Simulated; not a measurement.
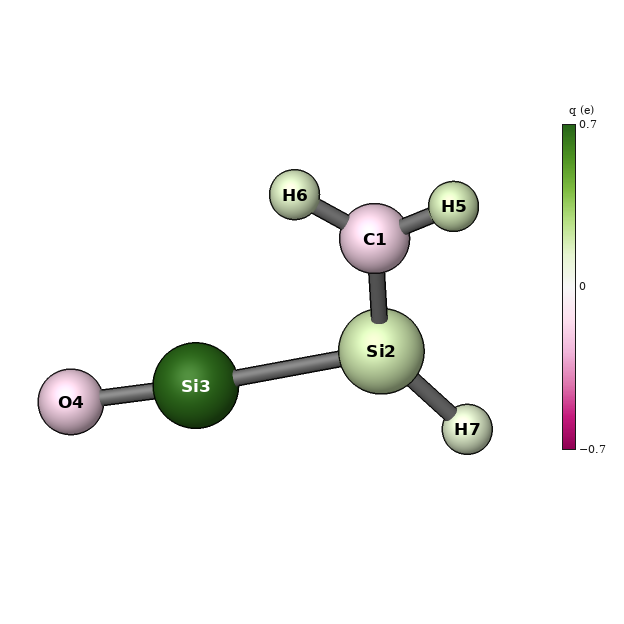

Atoms are coloured by their Mulliken charges. The species has charge +1 and is a spin singlet. The geometry was computed by an optimisation with PBE-D4/def2-SVP. No frequency run is at hand to confirm it as a minimum. Level of theory: RKS PBE-D4/def2-SVP.

Give the Mulliken charges atom by atom.

```csv
atom,value (e)
C1,−0.17
Si2,0.20
Si3,0.68
O4,−0.17
H5,0.18
H6,0.15
H7,0.14
```

Mulliken values depend strongly on the basis set and can even reverse the polarity of a bond.

The run behind this (7 atoms in its input) took 8 s of wall time on 2 threads of Arm Neoverse V2. The host was shared with other jobs. The program was a development build.
